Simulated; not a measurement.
# Run report: Na7C8O20 (charge −1), molecular dynamics (part 1 of 2)

Na7C8O20 (defect cell, 35 atoms in the cell, total charge −1), computed with DFT LDA, scalar-relativistic, plane waves, PAW, no spin polarisation.

The structure derives from an entry of the Crystallography Open Database. One setting was made poor on purpose. It belongs to a series of runs on one base structure; here: an input spoilt on purpose. Figures and captions count atoms from 1; the log counts them from 0 in places.

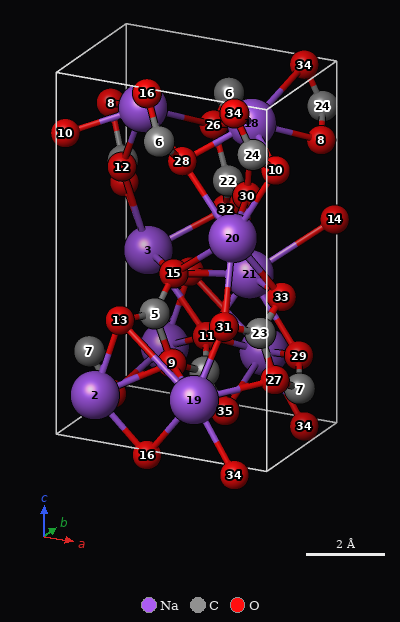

*The input geometry (ball-and-stick view of the cell of the calculation, seen slightly off an axis; atoms are numbered from 1 in the order of the input).*

The input:
```yaml
accuracy: low
crystal:
  lattice:
    - [5.8128, 0.0, 0.0]
    - [0.0, 5.4219, 0.0]
    - [-0.842602, 0.0, 9.650385]
  atoms:
    - { symbol: Na, position: [0.28627806, 0.37945423, 0.88077887] }
    - { symbol: Na, position: [0.1858826, 0.9922068, 0.12815161] }
    - { symbol: Na, position: [0.20028096, 0.71443315, 0.43311648] }
    - { symbol: C, position: [0.07094122, 0.73750272, 0.66471031] }
    - { symbol: C, position: [0.38759371, 0.23936708, 0.34127481] }
    - { symbol: C, position: [0.47545338, 0.03983135, 0.85257646] }
    - { symbol: C, position: [-0.00812267, 0.49653189, 0.16128012] }
    - { symbol: O, position: [-0.00493771, 0.79550758, 0.80846459] }
    - { symbol: O, position: [0.45579113, 0.2828404, 0.204733] }
    - { symbol: O, position: [-0.02358184, 0.19891137, 0.80296678] }
    - { symbol: O, position: [0.48212121, 0.70546452, 0.22635213] }
    - { symbol: O, position: [0.13457138, 0.53264797, 0.68157445] }
    - { symbol: O, position: [0.2921394, 0.02892016, 0.34077995] }
    - { symbol: O, position: [0.01993638, 0.91318114, 0.57570322] }
    - { symbol: O, position: [0.42020572, 0.41328954, 0.43180517] }
    - { symbol: O, position: [0.41366666, 0.05097511, 0.97820071] }
    - { symbol: O, position: [0.09546414, 0.50890326, 0.05287521] }
    - { symbol: Na, position: [0.76851144, 0.48288092, 0.87462988] }
    - { symbol: Na, position: [0.66000348, 0.98233655, 0.16476872] }
    - { symbol: Na, position: [0.76628347, 0.21586959, 0.59213839] }
    - { symbol: Na, position: [0.68558834, 0.70234595, 0.41829356] }
    - { symbol: C, position: [0.55963996, 0.77241657, 0.65462749] }
    - { symbol: C, position: [0.88505489, 0.25480769, 0.33676016] }
    - { symbol: C, position: [0.92839775, 0.01659185, 0.86579941] }
    - { symbol: C, position: [0.53254939, 0.51624749, 0.15854073] }
    - { symbol: O, position: [0.48112525, 0.80295579, 0.79707001] }
    - { symbol: O, position: [0.94586881, 0.27838463, 0.20955178] }
    - { symbol: O, position: [0.52285083, 0.22804045, 0.77796316] }
    - { symbol: O, position: [0.92291599, 0.69262525, 0.21913071] }
    - { symbol: O, position: [0.70448549, 0.6087858, 0.64952479] }
    - { symbol: O, position: [0.77232723, 0.07340531, 0.36651287] }
    - { symbol: O, position: [0.50270382, 0.9171246, 0.55104648] }
    - { symbol: O, position: [0.92535817, 0.43919488, 0.41557258] }
    - { symbol: O, position: [0.85576534, -0.02812136, 0.97880168] }
    - { symbol: O, position: [0.63587307, 0.50050804, 0.06187379] }
total_charge: -1
basis:
  ecutwfc: 420.0
kpoints:
  mp_grid: { grid: [2, 2, 1] }
hamiltonian:
  xc: lda
scf:
  occupations: { method: fermi_dirac, width: 0.05 }
  lower_state_search: "off"
  max_iter: 72
md:
  timestep: 1
  n_steps: 25
  ensemble: nve
  temperature: 30000.0
  initial_velocities: maxwell_boltzmann
  seed: 67039
```

Launch command:
```bash
dft run input.yaml --threads 2 --pin off --max-ram 5120MiB --backend cpu --events-out ev --progress --plain --runs-dir out
```

Log:
```
Warning: md: disabling space-group detection — thermal motion breaks the input geometry's symmetry, so no spatial operation reduces the k-mesh or symmetrises the density; time reversal is kept, so that k and −k are solved as one point where they differ and the mesh holds both, and exact exchange and, on two spinor components, a DFT+U term hold to it where the run has them: on two components no moment then forms, and a state that bears one, which a typed moment (crystal.atoms[].spin; refused beside efield: under a hybrid functional) reaches, can lie lower, under hf by electronvolts; crystal.symmetry.detect: false (a key that needs symmetry detection or time reversal refuses this as the deck is read) with time_reversal: false beside it drops time reversal too
Engine: dft, aarch64-unknown-linux-gnu
Pseudopotentials: kind: paw
Pseudopotential: Na, paw, valence charge 9, recommended cutoff 420 eV (normal), Na.paw
Pseudopotential: C, paw, valence charge 4, recommended cutoff 420 eV (normal), C.paw
Pseudopotential: O, paw, valence charge 6, recommended cutoff 420 eV (normal), O.paw
Functional definition: SPW92
  exchange = slater_x
  correlation = pw_c
Crystal: 35 atoms, lattice volume = 304.146 Å³
Basis set: ecut = 420 eV, 5971 PW (Γ)
Bands: 143, of which v1, the nominal top of the filled ones, is band 108 counted from 1 (107 counted from 0)
Symmetry: 1 space group operations
k-points: 4
Non-local potential: Na, projectors of the file, l = 0: 3, l = 1: 2, l = 2: 1
Non-local potential: C, projectors of the file, l = 0: 2, l = 1: 2, l = 2: 1
Non-local potential: O, projectors of the file, l = 0: 2, l = 1: 2, l = 2: 1
PAW form: soft (Blöchl's): semilocal exchange-correlation on the pseudo side does not see the compensation charge
PAW frozen core: Na, regenerated for the run's functional, and the local potential with it (the file was generated under x = pbe(κ = 0.804, μ = 0.2195149727645171), c = pbe(β = 0.06672455060314922))
PAW frozen core: C, regenerated for the run's functional, and the local potential with it (the file was generated under x = pbe(κ = 0.804, μ = 0.2195149727645171), c = pbe(β = 0.06672455060314922))
PAW frozen core: O, regenerated for the run's functional, and the local potential with it (the file was generated under x = pbe(κ = 0.804, μ = 0.2195149727645171), c = pbe(β = 0.06672455060314922))
PAW one-centre angular grid: Na, 110 points (default); XC on 64 Gauss nodes
PAW one-centre angular grid: C, 110 points (default); XC on 64 Gauss nodes
PAW one-centre angular grid: O, 110 points (default); XC on 64 Gauss nodes
Initial density: superposition of atomic densities (neutral atoms scaled as one to the charged cell's electrons: chi_scale 0, normalization atom), corrected by the library's trained network
Initial wavefunctions: pseudopotential atomic-orbital guess
Functional: x = slater, c = lda
SCF iter   1: F=—  HF=-23306.102296 eV  |F-HF|=—  |Δ(HF+E_count)|=         —  Δρ=2.43e-2  dr2=1.18e0  ethr=1.77e-3  ⟨swp⟩=6.0  Hψ=2305  notcnv=0  defer=65
preconditioner: auto → Resta (q_TF=auto, 2.577 Å⁻¹)  ε∞=3.2  [insulator: Δε(μ)=3.689 eV  Ē_g=20.375 eV  σ=0.050 eV  W_gap=1.00  n_scr=84 (ndim 8)  ℏωp=30.3 eV  f_vac=0.044  D(μ)=0.00/eV (n_scr^D=0)  ε∞_Penn≈3.2]
SCF iter   2: F=—  HF=-23305.666678 eV  |F-HF|=—  |Δ(HF+E_count)|=   4.36e-1  Δρ=7.45e-3  dr2=1.39e-1  ethr=5.44e-4  ⟨swp⟩=2.0  Hψ=1068  notcnv=0  defer=104
SCF iter   3: F=—  HF=-23305.626667 eV  |F-HF|=—  |Δ(HF+E_count)|=   4.00e-2  Δρ=2.95e-3  dr2=2.45e-2  ethr=6.42e-5  ⟨swp⟩=2.0  Hψ=879  notcnv=0  defer=104
SCF iter   4: F=—  HF=-23305.620726 eV  |F-HF|=—  |Δ(HF+E_count)|=   5.94e-3  Δρ=1.08e-3  dr2=3.14e-3  ethr=1.14e-5  ⟨swp⟩=2.0  Hψ=707  notcnv=0  defer=104
SCF iter   5: F=—  HF=-23305.620159 eV  |F-HF|=—  |Δ(HF+E_count)|=   5.67e-4  Δρ=4.62e-4  dr2=6.00e-4  ethr=1.45e-6  ⟨swp⟩=2.0  Hψ=746  notcnv=0  defer=104
SCF iter   6: F=—  HF=-23305.620078 eV  |F-HF|=—  |Δ(HF+E_count)|=   8.13e-5  Δρ=1.61e-4  dr2=7.58e-5  ethr=2.78e-7  ⟨swp⟩=2.0  Hψ=737  notcnv=0  defer=104
SCF iter   7: F=—  HF=-23305.620091 eV  |F-HF|=—  |Δ(HF+E_count)|=   1.38e-5  Δρ=6.19e-5  dr2=1.09e-5  ethr=3.51e-8  ⟨swp⟩=2.0  Hψ=704  notcnv=0  defer=104
SCF iter   8: F=—  HF=-23305.620021 eV  |F-HF|=—  |Δ(HF+E_count)|=   7.07e-5  Δρ=2.87e-5  dr2=2.22e-6  ethr=5.06e-9  ⟨swp⟩=2.0  Hψ=950  notcnv=0  defer=104
SCF iter   9: F=—  HF=-23305.620021 eV  |F-HF|=—  |Δ(HF+E_count)|=   1.55e-7  Δρ=8.76e-6  dr2=2.14e-7  ethr=1.03e-9  ⟨swp⟩=2.0  Hψ=819  notcnv=0  defer=104
SCF iter  10: F=—  HF=-23305.620021 eV  |F-HF|=—  |Δ(HF+E_count)|=   5.60e-8  Δρ=5.56e-6  dr2=8.18e-8  ethr=1.62e-11  ⟨swp⟩=5.0  Hψ=1923  notcnv=0
SCF iter  11: F=-23305.620021 eV  HF=-23305.620021 eV  |F-HF|=1.86e-10  |Δ(HF+E_count)|=   3.74e-9  Δρ=1.18e-6  dr2=4.11e-9  ethr=1.62e-11  ⟨swp⟩=4.0  Hψ=1660  notcnv=0
SCF 1 converged in 11 iterations: F = -23305.620021 eV  dr2 = 4.11e-9
  greatest PAW one-centre occupation: 1.001 electrons in one spin orbital (limit 2), on the Na atom at site 18 (counted from 0), in its partial waves of l = 1
md step     0: t =     0.00 fs  T = 30000.0 K  F+E_penalty+E_count = -23305.62002070 eV  E_kin = 131.845199 eV  conserved = -23173.77482179 eV  (11 SCF iters)
Initial density: handed on by an earlier stage of this run
Initial wavefunctions: those handed on with the density
iter 1 solved again at ethr=5.08e-4 eV; its pass at ethr=3.10e-3 eV (dr2=1.10e0 eV) is discarded
SCF iter   1: F=—  HF=-23304.558026 eV  |F-HF|=—  |Δ(HF+E_count)|=         —  Δρ=2.75e-2  dr2=1.10e0  ethr=5.08e-4  ⟨swp⟩=6.5  Hψ=3355  notcnv=0
preconditioner: auto → Resta (q_TF=auto, 2.577 Å⁻¹)  ε∞=3.2  [insulator: Δε(μ)=3.651 eV  Ē_g=20.417 eV  σ=0.050 eV  W_gap=1.00  n_scr=84 (ndim 8)  ℏωp=30.3 eV  f_vac=0.032  D(μ)=0.00/eV (n_scr^D=0)  ε∞_Penn≈3.2]
SCF iter   2: F=—  HF=-23304.243735 eV  |F-HF|=—  |Δ(HF+E_count)|=   3.14e-1  Δρ=1.33e-2  dr2=2.54e-1  ethr=5.07e-4  ⟨swp⟩=2.8  Hψ=779  notcnv=0  defer=54
SCF iter   3: F=—  HF=-23304.168864 eV  |F-HF|=—  |Δ(HF+E_count)|=   7.49e-2  Δρ=4.85e-3  dr2=6.13e-2  ethr=1.18e-4  ⟨swp⟩=2.0  Hψ=1008  notcnv=0  defer=54
SCF iter   4: F=—  HF=-23304.154062 eV  |F-HF|=—  |Δ(HF+E_count)|=   1.48e-2  Δρ=1.15e-3  dr2=3.65e-3  ethr=2.84e-5  ⟨swp⟩=2.0  Hψ=937  notcnv=0  defer=54
SCF iter   5: F=—  HF=-23304.153274 eV  |F-HF|=—  |Δ(HF+E_count)|=   7.88e-4  Δρ=5.63e-4  dr2=9.39e-4  ethr=1.69e-6  ⟨swp⟩=2.0  Hψ=902  notcnv=0  defer=54
SCF iter   6: F=—  HF=-23304.153068 eV  |F-HF|=—  |Δ(HF+E_count)|=   2.06e-4  Δρ=1.83e-4  dr2=8.59e-5  ethr=4.35e-7  ⟨swp⟩=2.0  Hψ=889  notcnv=0  defer=54
SCF iter   7: F=—  HF=-23304.153051 eV  |F-HF|=—  |Δ(HF+E_count)|=   1.76e-5  Δρ=8.71e-5  dr2=1.95e-5  ethr=3.98e-8  ⟨swp⟩=2.0  Hψ=744  notcnv=0  defer=54
SCF iter   8: F=—  HF=-23304.152983 eV  |F-HF|=—  |Δ(HF+E_count)|=   6.83e-5  Δρ=2.64e-5  dr2=1.64e-6  ethr=9.05e-9  ⟨swp⟩=2.0  Hψ=855  notcnv=0  defer=54
SCF iter   9: F=—  HF=-23304.152983 eV  |F-HF|=—  |Δ(HF+E_count)|=   5.51e-9  Δρ=8.73e-6  dr2=2.33e-7  ethr=7.60e-10  ⟨swp⟩=2.0  Hψ=746  notcnv=0  defer=54
SCF iter  10: F=—  HF=-23304.152983 eV  |F-HF|=—  |Δ(HF+E_count)|=   2.35e-9  Δρ=5.27e-6  dr2=6.98e-8  ethr=1.62e-11  ⟨swp⟩=5.0  Hψ=1991  notcnv=0
SCF iter  11: F=-23304.152983 eV  HF=-23304.152983 eV  |F-HF|=6.11e-10  |Δ(HF+E_count)|=   8.43e-9  Δρ=1.65e-6  dr2=5.82e-9  ethr=1.62e-11  ⟨swp⟩=4.0  Hψ=1659  notcnv=0
SCF 2 converged in 11 iterations: F = -23304.152983 eV  dr2 = 5.82e-9
  greatest PAW one-centre occupation: 1.002 electrons in one spin orbital (limit 2), on the Na atom at site 18 (counted from 0), in its partial waves of l = 1
[...]
md step     1: t =     1.00 fs  T = 29674.7 K  F+E_penalty+E_count = -23304.15298256 eV  E_kin = 130.415766 eV  conserved = -23173.73721619 eV  (11 SCF iters)
[... from here on the SCF iterations and repeated set-up lines of each step are left out, up to the last step ...]
md step     2: t =     2.00 fs  T = 28115.0 K  F+E_penalty+E_count = -23297.23170874 eV  E_kin = 123.560805 eV  conserved = -23173.67090405 eV  (11 SCF iters)
md step     3: t =     3.00 fs  T = 25817.8 K  F+E_penalty+E_count = -23286.75648743 eV  E_kin = 113.465033 eV  conserved = -23173.29145409 eV  (11 SCF iters)
md step     4: t =     4.00 fs  T = 23923.8 K  F+E_penalty+E_count = -23278.31733499 eV  E_kin = 105.141207 eV  conserved = -23173.17612765 eV  (11 SCF iters)
md step     5: t =     5.00 fs  T = 22819.7 K  F+E_penalty+E_count = -23273.67868467 eV  E_kin = 100.289147 eV  conserved = -23173.38953756 eV  (12 SCF iters)
md step     6: t =     6.00 fs  T = 21944.9 K  F+E_penalty+E_count = -23269.83114908 eV  E_kin = 96.444128 eV  conserved = -23173.38702093 eV  (12 SCF iters)
md step     7: t =     7.00 fs  T = 21064.3 K  F+E_penalty+E_count = -23265.93161238 eV  E_kin = 92.574027 eV  conserved = -23173.35758489 eV  (14 SCF iters)
md step     8: t =     8.00 fs  T = 20186.1 K  F+E_penalty+E_count = -23262.04207903 eV  E_kin = 88.714564 eV  conserved = -23173.32751469 eV  (13 SCF iters)
md step     9: t =     9.00 fs  T = 19346.3 K  F+E_penalty+E_count = -23258.33773166 eV  E_kin = 85.024084 eV  conserved = -23173.31364761 eV  (12 SCF iters)
md step    10: t =    10.00 fs  T = 18559.7 K  F+E_penalty+E_count = -23254.89233891 eV  E_kin = 81.566708 eV  conserved = -23173.32563075 eV  (17 SCF iters)
md step    11: t =    11.00 fs  T = 17797.8 K  F+E_penalty+E_count = -23251.55169563 eV  E_kin = 78.218375 eV  conserved = -23173.33332092 eV  (13 SCF iters)
md step    12: t =    12.00 fs  T = 17069.2 K  F+E_penalty+E_count = -23248.31469482 eV  E_kin = 75.016420 eV  conserved = -23173.29827485 eV  (16 SCF iters)
md step    13: t =    13.00 fs  T = 16507.0 K  F+E_penalty+E_count = -23245.79433833 eV  E_kin = 72.545452 eV  conserved = -23173.24888619 eV  (16 SCF iters)
md step    14: t =    14.00 fs  T = 16256.6 K  F+E_penalty+E_count = -23244.72250210 eV  E_kin = 71.445277 eV  conserved = -23173.27722515 eV  (13 SCF iters)
md step    15: t =    15.00 fs  T = 16248.5 K  F+E_penalty+E_count = -23244.76709991 eV  E_kin = 71.409435 eV  conserved = -23173.35766521 eV  (14 SCF iters)
md step    16: t =    16.00 fs  T = 16249.7 K  F+E_penalty+E_count = -23244.82111641 eV  E_kin = 71.414657 eV  conserved = -23173.40645909 eV  (16 SCF iters)
md step    17: t =    17.00 fs  T = 16099.4 K  F+E_penalty+E_count = -23244.15289550 eV  E_kin = 70.754175 eV  conserved = -23173.39872029 eV  (14 SCF iters)
md step    18: t =    18.00 fs  T = 15809.2 K  F+E_penalty+E_count = -23242.83610487 eV  E_kin = 69.478687 eV  conserved = -23173.35741820 eV  (17 SCF iters)
md step    19: t =    19.00 fs  T = 15494.3 K  F+E_penalty+E_count = -23241.42591438 eV  E_kin = 68.095052 eV  conserved = -23173.33086270 eV  (15 SCF iters)
md step    20: t =    20.00 fs  T = 15233.3 K  F+E_penalty+E_count = -23240.28223383 eV  E_kin = 66.947735 eV  conserved = -23173.33449910 eV  (16 SCF iters)
md step    21: t =    21.00 fs  T = 15020.4 K  F+E_penalty+E_count = -23239.34438992 eV  E_kin = 66.012428 eV  conserved = -23173.33196203 eV  (16 SCF iters)
md step    22: t =    22.00 fs  T = 14861.6 K  F+E_penalty+E_count = -23238.61086874 eV  E_kin = 65.314229 eV  conserved = -23173.29663926 eV  (14 SCF iters)
md step    23: t =    23.00 fs  T = 14853.2 K  F+E_penalty+E_count = -23238.53515930 eV  E_kin = 65.277248 eV  conserved = -23173.25791115 eV  (15 SCF iters)
md step    24: t =    24.00 fs  T = 15081.7 K  F+E_penalty+E_count = -23239.57437191 eV  E_kin = 66.281600 eV  conserved = -23173.29277144 eV  (15 SCF iters)
preconditioner: auto → LDOS  [insulator: Δε(μ)=0.121 eV  Ē_g=18.539 eV  σ=0.050 eV  W_gap=0.54  n_scr=84 (ndim 8)  ℏωp=30.3 eV  f_vac=0.051  D(μ)=11.92/eV (n_scr^D=104)  ε∞_Penn≈3.7  β→1.0]
  greatest PAW one-centre occupation: 1.036 electrons in one spin orbital (limit 2), on the Na atom at site 0 (counted from 0), in its partial waves of l = 1
md step    25: t =    25.00 fs  T = 15471.4 K  F+E_penalty+E_count = -23241.34836921 eV  E_kin = 67.994184 eV  conserved = -23173.35418570 eV  (20 SCF iters)
```

The LDA dynamics run behind this (35 atoms in its input) took 3.1 min of wall time on 2 threads of Arm Neoverse V1, with a peak memory of 0.84 GiB. The host was shared with other jobs. The program was a development build.
